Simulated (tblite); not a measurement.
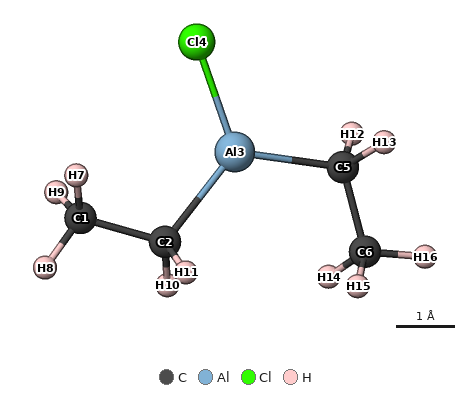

*The structure (ball-and-stick view, seen at a tilt; atoms are numbered from 1 in the order of the input). Sticks mark near contacts.*

Bond lengths as drawn: Al–C 2.01 to 2.02 Å, Al–Cl 2.03 Å, C–C 1.53 to 1.54 Å and C–H 1.09 to 1.10 Å.

# C₄H₁₀AlCl: frequency calculation

C₄H₁₀AlCl (aluminum, chlorodiethyl-), computed with GFN2-xTB harmonic vibrations, gas phase (tblite 0.8.0).

## Log
```
mode    cm-1     km/mol
  1      26.7      0.02
  2      41.2      0.24
  3      67.0      0.21
  4      91.5      1.87
  5     133.0      0.32
  6     173.8      1.10
  7     191.2      9.97
  8     230.5      3.10
  9     252.4     31.51
 10     434.6      5.21
 11     511.7      1.39
 12     591.8     64.20
 13     617.0    155.50
 14     632.4    141.55
 15     904.2      0.41
 16     914.5      0.61
 17     973.2     10.47
 18     976.2     26.56
 19    1035.8      8.14
 20    1044.6     12.83
 21    1212.1      0.82
 22    1216.4      3.94
 23    1222.5     11.19
 24    1225.8      2.31
 25    1409.0      0.50
 26    1410.9      0.28
 27    1460.4      0.67
 28    1466.0      0.43
 29    1499.7      2.87
 30    1500.4      4.11
 31    1503.3      2.79
 32    1505.7      1.13
 33    2851.5     21.00
 34    2874.2     31.88
 35    2876.5     42.94
 36    2901.9     33.93
 37    2988.4     77.04
 38    2990.0     63.60
 39    3000.0     31.62
 40    3008.8     22.63
 41    3013.8     36.68
 42    3023.8     24.23
ZPE 334.978  H(298)-E 364.440  G(298)-E 241.472 kJ/mol  S 412.44 J/(mol K)
```

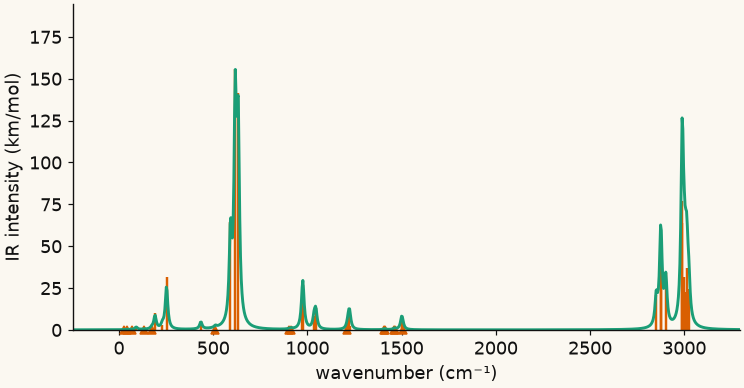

*Harmonic infrared spectrum, unscaled: sticks (degenerate modes added up, dark ones marked on the axis) with a Lorentzian envelope of 16 cm⁻¹ full width, scaled to the tallest stick.*

42 modes from 27 to 3024 cm⁻¹, none imaginary. The strongest line is at 617 cm⁻¹ (156 km/mol).

This output came from the following input.

## Input
```
{"job": {"kind": "ir", "xc": "GFN2-xTB", "basis": "xTB"}, "charge": 0, "multiplicity": 1}
C      2.671002    -0.564588     0.555972
C      1.380769    -0.314503    -0.240412
Al    -0.085086     0.520728     0.861724
Cl     0.341533     1.295600     2.694186
C     -1.976817     0.642195     0.198293
C     -2.220491    -0.035799    -1.156559
H      3.039985     0.361659     0.996481
H      3.455385    -0.973231    -0.082164
H      2.491656    -1.268748     1.367994
H      1.041823    -1.260882    -0.681088
H      1.620550     0.322321    -1.103069
H     -2.669907     0.219031     0.940681
H     -2.269335     1.700597     0.123508
H     -2.027675    -1.104885    -1.092134
H     -1.558776     0.374578    -1.917409
H     -3.249813     0.103815    -1.488826
```

The first line tells a small driver script what to run in tblite; the rest is the geometry in Å.

Command:
```bash
OMP_NUM_THREADS=1 python <driver script> task.json out
```

## Key numbers

| quantity | value |
| --- | --- |
| outcome | converged |
| total energy | −525.6697 eV |
| zero-point energy | 80.0610 kcal/mol |
| hardware | 1 CPU thread, shared host |
| wall time | 1.2 s |
| peak memory | 0.19 GiB |

Hardware: one thread of Arm Neoverse N1. The machine was shared with other jobs.
